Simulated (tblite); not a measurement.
## Geometry relaxation of C$_{6}$H$_{17}$BNP (part 1 of 4)

C$_{6}$H$_{17}$BNP, computed with GFN2-xTB geometry optimisation, gas phase (tblite 0.8.0).

It belongs to a series of runs on one base structure; here: H on C replaced by iPr.

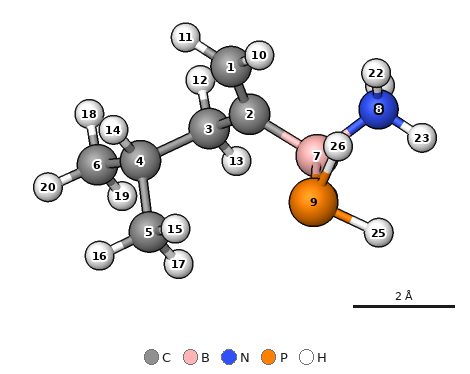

Fig. 1: The input geometry (ball-and-stick view, seen at a tilt; atoms are numbered from 1 in the order of the input).

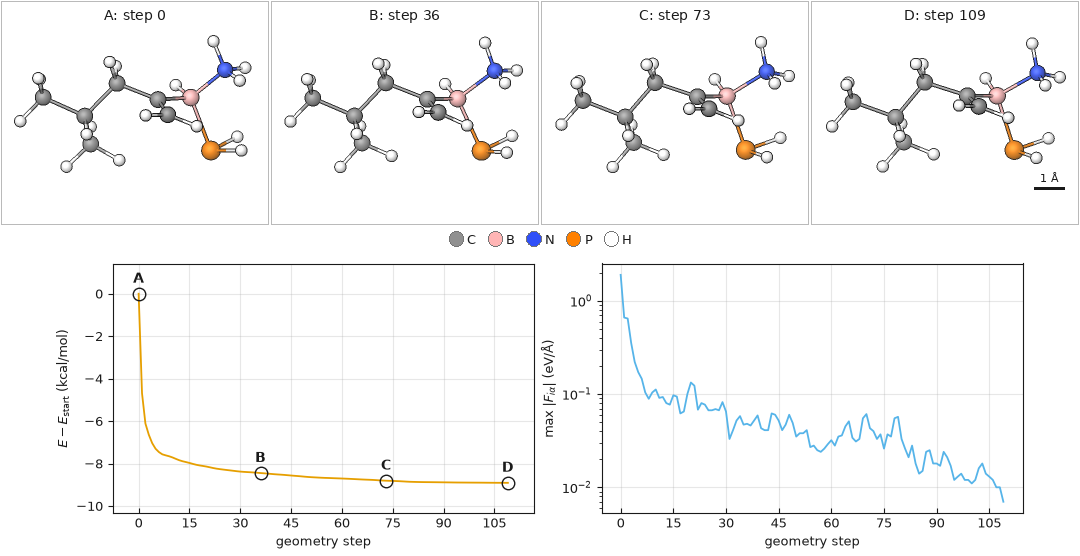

Fig. 2: Frames of the relaxation (ball-and-stick view, seen at a tilt) above the curves, on which the letters mark them (steps are counted from 0).

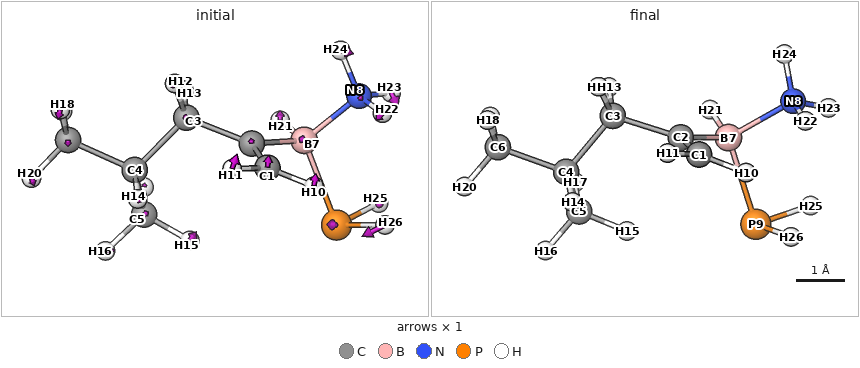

Fig. 3: Before (left) and after (right) the relaxation, at one scale (ball-and-stick view, seen at a tilt). The pink arrows give the displacements, at true length. H26 moves most after the best rigid fit: 0.57 Å. By element the largest moves are H 0.57 Å, P 0.29 Å, C 0.28 Å, B 0.17 Å, N 0.13 Å. Among the contacts that change: B7–N8 1.537 → 1.643 Å, P9–H26 1.441 → 1.393 Å, P9–H25 1.444 → 1.397 Å, N8–H24 1.061 → 1.016 Å. Among the angles that change: C2–B7–H21 109.3° → 115.1°, N8–B7–P9 110.3° → 105.5°, C2–B7–N8 110.7° → 106.0°. After 109 geometry steps the energy has fallen by 8.91 kcal/mol. The largest force component goes from 1.9 to 0.007 eV/Å. (Atoms are counted from 1 in the order of the input.)

The input that produced these results follows, with the program's output.

### Input file
```
{"job": {"kind": "relax", "xc": "GFN2-xTB", "basis": "xTB"}, "charge": 0, "multiplicity": 1}
C      0.831100     1.463500    -0.977200
C      0.453500     0.254400    -0.547300
C     -1.000700    -0.124900    -0.477800
C     -1.771100     0.642800     0.622000
C     -1.272200     0.234200     2.034000
C     -3.281000     0.366100     0.513400
B      1.568900    -0.826300    -0.137400
N      2.428300    -1.208500    -1.352700
P      2.700700    -0.150300     1.308100
H      1.862800     1.753700    -1.039700
H      0.072700     2.192300    -1.280600
H     -1.468700     0.108100    -1.467700
H     -1.139300    -1.214800    -0.319800
H     -1.610000     1.728400     0.500200
H     -0.211900     0.536600     2.157300
H     -1.863000     0.759900     2.822100
H     -1.364300    -0.857500     2.182100
H     -3.651000     0.688600    -0.477600
H     -3.492600    -0.713100     0.647900
H     -3.823300     0.937400     1.300200
H      1.032100    -1.808200     0.281200
H      2.945300    -0.382000    -1.716600
H      3.109100    -1.950800    -1.074800
H      1.795600    -1.589800    -2.113600
H      3.500400    -1.349800     1.395400
H      3.627400     0.532500     0.441100
```

The first line tells a small driver script what to run in tblite; the rest is the geometry in Å.

Run as:
```bash
OMP_NUM_THREADS=1 python <driver script> task.json out
```

### What the program printed
```
step      E/eV     max force
  0    -765.63551    2.215
  1    -765.83881    0.868
  2    -765.90047    0.670
  3    -765.92341    0.445
  4    -765.94058    0.296
  5    -765.95206    0.183
  6    -765.95893    0.181
  7    -765.96349    0.133
  8    -765.96555    0.131
  9    -765.96741    0.122
 10    -765.96982    0.119
 11    -765.97277    0.119
 12    -765.97556    0.110
 13    -765.97765    0.091
 14    -765.97931    0.089
 15    -765.98107    0.101
 16    -765.98300    0.105
 17    -765.98478    0.101
 18    -765.98615    0.078
 19    -765.98724    0.100
 20    -765.98843    0.137
 21    -765.98990    0.134
 22    -765.99143    0.083
 23    -765.99271    0.081
 24    -765.99372    0.077
 25    -765.99461    0.077
 26    -765.99545    0.079
 27    -765.99628    0.088
 28    -765.99712    0.081
 29    -765.99797    0.085
 30    -765.99871    0.068
 31    -765.99926    0.045
 32    -765.99968    0.043
 33    -766.00007    0.055
 34    -766.00056    0.060
 35    -766.00113    0.059
 36    -766.00169    0.060
 37    -766.00222    0.065
 38    -766.00279    0.073
 39    -766.00342    0.063
 40    -766.00403    0.047
 41    -766.00454    0.043
 42    -766.00499    0.044
 43    -766.00550    0.065
 44    -766.00611    0.065
 45    -766.00673    0.054
 46    -766.00729    0.048
 47    -766.00783    0.056
 48    -766.00844    0.063
 49    -766.00910    0.051
 50    -766.00969    0.045
 51    -766.01015    0.044
 52    -766.01054    0.040
 53    -766.01092    0.054
 54    -766.01127    0.034
 55    -766.01157    0.029
 56    -766.01177    0.031
 57    -766.01205    0.029
 58    -766.01232    0.033
 59    -766.01258    0.033
 60    -766.01283    0.033
 61    -766.01313    0.032
 62    -766.01343    0.039
 63    -766.01377    0.048
 64    -766.01413    0.050
 65    -766.01449    0.060
 66    -766.01483    0.044
 67    -766.01513    0.032
 68    -766.01539    0.039
 69    -766.01568    0.059
 70    -766.01610    0.070
 71    -766.01658    0.054
 72    -766.01702    0.047
 73    -766.01733    0.039
 74    -766.01756    0.040
 75    -766.01778    0.031
 76    -766.01804    0.048
 77    -766.01834    0.047
 78    -766.01873    0.060
 79    -766.01916    0.065
 80    -766.01950    0.042
 81    -766.01972    0.030
 82    -766.01989    0.029
 83    -766.02005    0.031
 84    -766.02017    0.022
 85    -766.02025    0.016
 86    -766.02031    0.015
 87    -766.02038    0.025
 88    -766.02047    0.027
 89    -766.02056    0.018
 90    -766.02064    0.019
 91    -766.02073    0.021
 92    -766.02083    0.027
 93    -766.02094    0.025
 94    -766.02102    0.017
 95    -766.02107    0.014
 96    -766.02111    0.014
 97    -766.02116    0.018
 98    -766.02121    0.015
 99    -766.02125    0.013
100    -766.02129    0.015
101    -766.02133    0.015
102    -766.02139    0.020
103    -766.02146    0.020
104    -766.02151    0.014
105    -766.02156    0.014
106    -766.02160    0.013
107    -766.02163    0.011
108    -766.02165    0.011
109    -766.02167    0.009
```

### Trajectory as extended XYZ (Å, eV, eV/Å), 32 of the 110 frames kept, from step=0 to step=109
```
26
Properties=species:S:1:pos:R:3:forces:R:3 step=0 energy=-765.63551
C     0.8311    1.4635   -0.9772   -1.1260  -0.3090  -0.0690
C     0.4535    0.2544   -0.5473    0.6450   0.2790  -0.2740
C    -1.0007   -0.1249   -0.4778   -0.6610   0.1390  -0.4130
C    -1.7711    0.6428    0.6220   -0.0820  -0.3130   0.5100
C    -1.2722    0.2342    2.0340    0.0320   0.3740   0.0110
C    -3.2810    0.3661    0.5134   -0.1600   0.1250   0.1000
B     1.5689   -0.8263   -0.1374   -1.3700  -0.0310   1.3810
N     2.4283   -1.2085   -1.3527    0.7320  -0.8730  -1.9000
P     2.7007   -0.1503    1.3081    0.9070  -0.1430  -0.1640
H     1.8628    1.7537   -1.0397    0.0660   0.1300   0.0160
H     0.0727    2.1923   -1.2806    0.4910  -0.0720   0.0640
H    -1.4687    0.1081   -1.4677    0.1720  -0.0490   0.6000
H    -1.1393   -1.2148   -0.3198    0.2190   0.5880   0.0290
H    -1.6100    1.7284    0.5002    0.0310  -0.3570  -0.0230
H    -0.2119    0.5366    2.1573   -0.5950  -0.3390  -0.1030
H    -1.8630    0.7599    2.8221    0.3930  -0.4450  -0.6250
H    -1.3643   -0.8575    2.1821    0.0810   0.6420  -0.0870
H    -3.6510    0.6886   -0.4776    0.0900  -0.2180   0.5310
H    -3.4926   -0.7131    0.6479    0.1050   0.6460  -0.0970
H    -3.8233    0.9374    1.3002    0.3110  -0.4420  -0.5830
H     1.0321   -1.8082    0.2812    0.1090  -0.2410  -0.0680
H     2.9453   -0.3820   -1.7166   -0.3940  -0.6430   0.2550
H     3.1091   -1.9508   -1.0748   -0.5300   0.7260  -0.3310
H     1.7956   -1.5898   -2.1136    0.9690   0.5310   0.9220
H     3.5004   -1.3498    1.3954   -0.1840   0.7110  -0.1500
H     3.6274    0.5325    0.4411   -0.2520  -0.4180   0.4670
26
Properties=species:S:1:pos:R:3:forces:R:3 step=4 energy=-765.94058
C     0.8081    1.4554   -0.9854   -0.0160   0.1460  -0.0990
C     0.4518    0.2538   -0.5532   -0.0520  -0.1100   0.1670
C    -1.0146   -0.1104   -0.4778   -0.0280   0.0230  -0.0560
C    -1.7751    0.6329    0.6338    0.0450   0.0460  -0.0750
C    -1.2733    0.2438    2.0212    0.0280   0.0020  -0.0160
C    -3.2730    0.3696    0.5165   -0.0270  -0.0020   0.0050
B     1.5208   -0.8291   -0.0789    0.0150  -0.0970   0.0350
N     2.4456   -1.2252   -1.3879   -0.1320   0.0330   0.1730
P     2.7361   -0.1529    1.3110   -0.2030   0.0860   0.1980
H     1.8458    1.7590   -1.0376   -0.0730   0.0110   0.0160
H     0.0879    2.2017   -1.2846    0.0150   0.0520  -0.0740
H    -1.4720    0.1144   -1.4463   -0.1260   0.1250   0.0410
H    -1.1260   -1.1844   -0.3167    0.0410   0.0060   0.0570
H    -1.6078    1.7049    0.5000    0.0360   0.0820  -0.0150
H    -0.2314    0.5198    2.1496    0.1160  -0.0130  -0.0830
H    -1.8499    0.7435    2.7954   -0.0660   0.0650  -0.0120
H    -1.3598   -0.8259    2.1771   -0.0140  -0.1250  -0.0360
H    -3.6481    0.6791   -0.4549   -0.0070   0.0210  -0.0730
H    -3.4890   -0.6864    0.6438    0.0080  -0.1100   0.0140
H    -3.8153    0.9207    1.2790   -0.0360   0.0380   0.0620
H     1.0307   -1.8417    0.2841   -0.0220  -0.2030   0.0650
H     2.9362   -0.3976   -1.7151   -0.0160   0.0080  -0.0140
H     3.1054   -1.9367   -1.0901    0.0780  -0.0130  -0.0810
H     1.8227   -1.5808   -2.1060    0.0850  -0.0140  -0.0760
H     3.5017   -1.3096    1.3812    0.2210   0.0370  -0.1010
H     3.6216    0.5045    0.4642    0.1280  -0.0930  -0.0200
26
Properties=species:S:1:pos:R:3:forces:R:3 step=7 energy=-765.96349
C     0.8003    1.4548   -0.9920    0.0030  -0.0340   0.0490
C     0.4464    0.2542   -0.5426    0.0320   0.0410  -0.0140
C    -1.0187   -0.1048   -0.4796   -0.0290  -0.0160  -0.0070
C    -1.7740    0.6364    0.6303   -0.0350   0.0380   0.0450
C    -1.2704    0.2435    2.0157    0.0210  -0.0220   0.0280
C    -3.2729    0.3694    0.5169   -0.0550   0.0000   0.0000
B     1.5111   -0.8414   -0.0618   -0.0120  -0.0410  -0.0310
N     2.4377   -1.2240   -1.3749    0.0450  -0.0320  -0.0490
P     2.7289   -0.1477    1.3299    0.0710  -0.0890  -0.0550
H     1.8347    1.7623   -1.0352    0.0350   0.0070   0.0100
H     0.0905    2.2108   -1.2956   -0.0310  -0.0560  -0.0620
H    -1.4881    0.1308   -1.4391   -0.0440   0.0480  -0.0050
H    -1.1196   -1.1770   -0.3105   -0.0500  -0.0400  -0.0090
H    -1.6033    1.7082    0.4980    0.0030   0.0760  -0.0100
H    -0.2239    0.5139    2.1380    0.0180  -0.0100  -0.0470
H    -1.8527    0.7465    2.7866    0.0340   0.0200  -0.0250
H    -1.3601   -0.8291    2.1710   -0.0140  -0.0260  -0.0440
H    -3.6481    0.6787   -0.4564   -0.0050   0.0010  -0.0180
H    -3.4867   -0.6901    0.6442    0.0300  -0.0080   0.0040
H    -3.8173    0.9207    1.2807    0.0000  -0.0010   0.0110
H     1.0284   -1.8717    0.2923    0.0330   0.0400   0.0150
H     2.9311   -0.3994   -1.7147   -0.0830   0.0040   0.1040
H     3.1137   -1.9351   -1.1022   -0.0160   0.0500  -0.0120
H     1.8360   -1.5814   -2.1144    0.0340   0.0140   0.0600
H     3.5251   -1.2922    1.3674    0.0690   0.0400   0.0210
H     3.6309    0.4865    0.4703   -0.0530  -0.0060   0.0400
26
Properties=species:S:1:pos:R:3:forces:R:3 step=11 energy=-765.97277
C     0.8005    1.4532   -0.9873    0.0070  -0.0120  -0.0470
C     0.4446    0.2531   -0.5395   -0.0360  -0.0770   0.0070
C    -1.0263   -0.1023   -0.4799    0.0200   0.0420  -0.0030
C    -1.7785    0.6453    0.6330    0.0340  -0.0250  -0.0630
C    -1.2667    0.2407    2.0130   -0.0200   0.0370  -0.0720
C    -3.2785    0.3712    0.5176    0.0700   0.0210   0.0090
B     1.5091   -0.8509   -0.0621    0.0220   0.0320   0.0330
N     2.4377   -1.2274   -1.3716   -0.0360   0.0210   0.0390
P     2.7349   -0.1644    1.3283   -0.0590   0.0170   0.0570
H     1.8360    1.7647   -1.0309   -0.0370  -0.0140   0.0220
H     0.0862    2.1975   -1.3143    0.0260  -0.0550  -0.0010
H    -1.5027    0.1472   -1.4348    0.0380  -0.0180   0.0210
H    -1.1309   -1.1778   -0.3124   -0.0520   0.0900  -0.0390
H    -1.6032    1.7207    0.4972   -0.0360  -0.0800   0.0290
H    -0.2171    0.5075    2.1224   -0.0130  -0.0360  -0.0110
H    -1.8440    0.7517    2.7811    0.0520  -0.0230   0.0490
H    -1.3636   -0.8343    2.1580   -0.0070   0.0560  -0.0110
H    -3.6503    0.6781   -0.4591   -0.0160  -0.0090   0.0450
H    -3.4791   -0.6918    0.6452    0.0020   0.0420  -0.0020
H    -3.8212    0.9201    1.2841   -0.0320  -0.0140  -0.0150
H     1.0331   -1.8771    0.2999   -0.0330  -0.0230   0.0060
H     2.9135   -0.3888   -1.6917    0.0000   0.0820   0.0210
H     3.1217   -1.9298   -1.1065    0.0530  -0.0160   0.0270
H     1.8423   -1.5830   -2.1124   -0.0400  -0.0270  -0.0490
H     3.5564   -1.2827    1.3667    0.0760  -0.0910  -0.0040
H     3.6248    0.4819    0.4781    0.0180   0.0790  -0.0500
26
Properties=species:S:1:pos:R:3:forces:R:3 step=14 energy=-765.97931
C     0.8007    1.4452   -0.9880   -0.0060  -0.0640  -0.0540
C     0.4416    0.2464   -0.5377    0.0490  -0.0030   0.0270
C    -1.0307   -0.0955   -0.4811    0.0150  -0.0110  -0.0460
C    -1.7794    0.6503    0.6300   -0.0010   0.0070   0.0080
C    -1.2651    0.2425    2.0036    0.0250  -0.0010   0.0390
C    -3.2764    0.3750    0.5193   -0.0340  -0.0140  -0.0020
B     1.5080   -0.8568   -0.0566   -0.0080  -0.0500   0.0440
N     2.4359   -1.2283   -1.3670   -0.0040   0.0180   0.0030
P     2.7392   -0.1787    1.3320    0.0590   0.0240   0.0460
H     1.8333    1.7646   -1.0242   -0.0090  -0.0310   0.0130
H     0.0851    2.1790   -1.3308    0.0020   0.0010   0.0070
H    -1.5097    0.1593   -1.4304    0.0440   0.0120  -0.0770
H    -1.1482   -1.1681   -0.3194   -0.0320  -0.0080  -0.0140
H    -1.6075    1.7230    0.4997   -0.0020   0.0390  -0.0070
H    -0.2132    0.4970    2.1071    0.0360  -0.0090  -0.0080
H    -1.8284    0.7526    2.7818    0.0220  -0.0020   0.0380
H    -1.3679   -0.8308    2.1451   -0.0190  -0.0070   0.0070
H    -3.6544    0.6767   -0.4554   -0.0150   0.0200  -0.0040
H    -3.4722   -0.6875    0.6459   -0.0120  -0.0230   0.0100
H    -3.8274    0.9174    1.2844    0.0080   0.0100   0.0040
H     1.0329   -1.8835    0.3069   -0.0460  -0.0200  -0.0020
H     2.8962   -0.3715   -1.6678   -0.0240  -0.0320  -0.0080
H     3.1329   -1.9242   -1.1071   -0.0330   0.0740  -0.0080
H     1.8446   -1.5862   -2.1141    0.0470   0.0320   0.0330
H     3.5904   -1.2836    1.3655   -0.0370  -0.0190  -0.0410
H     3.6187    0.4884    0.4806   -0.0260   0.0560  -0.0090
26
Properties=species:S:1:pos:R:3:forces:R:3 step=18 energy=-765.98615
C     0.8022    1.4256   -1.0006    0.0220   0.0180   0.0470
C     0.4439    0.2349   -0.5301   -0.0570   0.0010  -0.0010
C    -1.0336   -0.0904   -0.4895   -0.0380  -0.0070   0.0350
C    -1.7805    0.6568    0.6276   -0.0150   0.0030   0.0040
C    -1.2584    0.2440    1.9998    0.0050  -0.0180  -0.0220
C    -3.2790    0.3763    0.5207    0.0060   0.0030   0.0040
B     1.5061   -0.8702   -0.0397   -0.0270   0.0360   0.0150
N     2.4308   -1.2225   -1.3567    0.0040   0.0180   0.0310
P     2.7551   -0.1879    1.3444   -0.0370  -0.0140  -0.0350
H     1.8305    1.7561   -1.0155    0.0450  -0.0280  -0.0310
H     0.0852    2.1577   -1.3457    0.0130  -0.0290  -0.0180
H    -1.5016    0.1740   -1.4438    0.0590   0.0200   0.0030
H    -1.1736   -1.1606   -0.3319    0.0080  -0.0320  -0.0220
H    -1.6130    1.7317    0.5005    0.0060  -0.0040  -0.0160
H    -0.2011    0.4836    2.0907    0.0020  -0.0130   0.0010
H    -1.8057    0.7531    2.7916    0.0270   0.0140  -0.0330
H    -1.3762   -0.8286    2.1352    0.0080  -0.0160   0.0220
H    -3.6624    0.6795   -0.4518    0.0050  -0.0040   0.0000
H    -3.4690   -0.6877    0.6488   -0.0170   0.0030  -0.0040
H    -3.8314    0.9170    1.2862    0.0240   0.0040   0.0190
H     1.0211   -1.8955    0.3141    0.0090  -0.0090   0.0180
H     2.8755   -0.3560   -1.6480    0.0010   0.0350  -0.0230
H     3.1412   -1.9049   -1.1064    0.0340  -0.0070   0.0310
H     1.8532   -1.5830   -2.1114   -0.0250   0.0120   0.0100
H     3.6144   -1.2895    1.3525   -0.0270   0.0340  -0.0650
H     3.6052    0.5090    0.4812   -0.0340  -0.0190   0.0300
26
Properties=species:S:1:pos:R:3:forces:R:3 step=21 energy=-765.98990
C     0.8059    1.4164   -0.9996   -0.0090   0.0000   0.0160
C     0.4384    0.2298   -0.5246    0.0370  -0.0030   0.0430
C    -1.0407   -0.0894   -0.4902    0.0560   0.0020  -0.0340
C    -1.7837    0.6606    0.6275    0.0280  -0.0520  -0.0370
C    -1.2532    0.2414    1.9956   -0.0090   0.0080  -0.0190
C    -3.2813    0.3772    0.5224    0.0110   0.0130   0.0150
B     1.4995   -0.8735   -0.0280   -0.0080  -0.0040  -0.0340
N     2.4295   -1.2165   -1.3474    0.0080   0.0060  -0.0200
P     2.7572   -0.1952    1.3466   -0.1230   0.0190   0.0500
H     1.8364    1.7454   -1.0161   -0.0190  -0.0470  -0.0170
H     0.0879    2.1416   -1.3576    0.0430   0.0040  -0.0100
H    -1.4880    0.1865   -1.4515   -0.0210  -0.0010   0.0410
H    -1.1865   -1.1622   -0.3425    0.0040   0.0460  -0.0160
H    -1.6147    1.7369    0.4979   -0.0050  -0.0690   0.0070
H    -0.1933    0.4738    2.0809   -0.0130  -0.0240  -0.0170
H    -1.7886    0.7563    2.7910    0.0040   0.0130  -0.0140
H    -1.3795   -0.8307    2.1333    0.0140   0.0170   0.0070
H    -3.6659    0.6808   -0.4502    0.0050  -0.0050   0.0240
H    -3.4703   -0.6877    0.6499   -0.0110   0.0280  -0.0030
H    -3.8291    0.9177    1.2909   -0.0070   0.0030   0.0140
H     1.0166   -1.9032    0.3213    0.0300   0.0270   0.0100
H     2.8627   -0.3434   -1.6402   -0.0040   0.0020   0.0110
H     3.1497   -1.8924   -1.1013   -0.0130   0.0340   0.0180
H     1.8557   -1.5782   -2.1055   -0.0120  -0.0030   0.0410
H     3.6229   -1.2864    1.3326    0.0160  -0.0250  -0.0590
H     3.5913    0.5172    0.4869   -0.0010   0.0130  -0.0160
```

Cost: the GFN2-xTB geometry optimisation behind this (26 atoms in its input) needed 1.9 s (wall time) on one thread of Arm Neoverse N1, with a peak memory of 0.19 GiB. The host was shared, so the time is rough.
